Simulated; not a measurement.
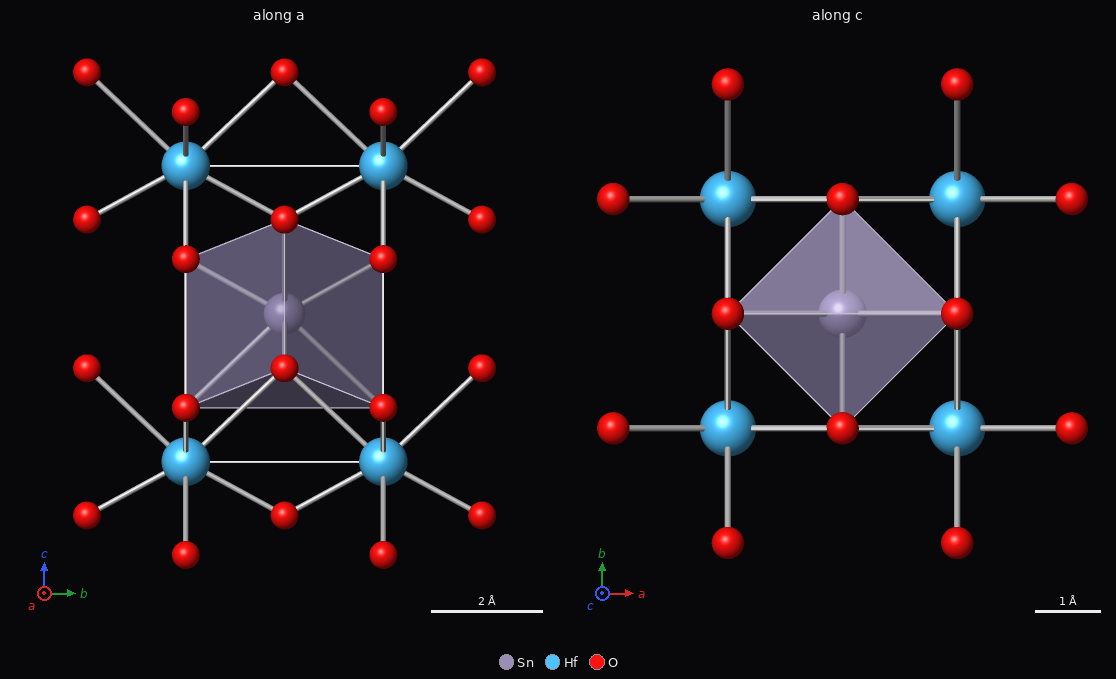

Polyhedral representation of a periodic structure, projected along the a axis and along the c axis. Atoms at the boundary of the conventional unit cell (the box) are drawn once for each face, edge or corner they touch. Some neighbours outside the box are added.

HfSnO4, space group P-4m2 (No. 115), a = 3.56 Å, b = 3.56 Å, c = 5.34 Å, α = 90.00°, β = 90.00°, γ = 90.00°.

The numbers come from difference of finished runs, DFT, PBE with spin-orbit coupling, plane waves, PAW, using plane-wave cutoff 420 eV.

Does it come out as a metal, or with a gap?

Answer. A semiconductor at this level, with a gap of 2.04 eV.

Origin of the cell: a structure type filled with these elements by a generator (whether the compound takes this form wasn't checked). Earlier steps of the study, as a rule a relaxation of our own, may have changed the cell and positions, so they can lie some per cent off the listed ones. It was run through an electronic-structure code as a DFT input.
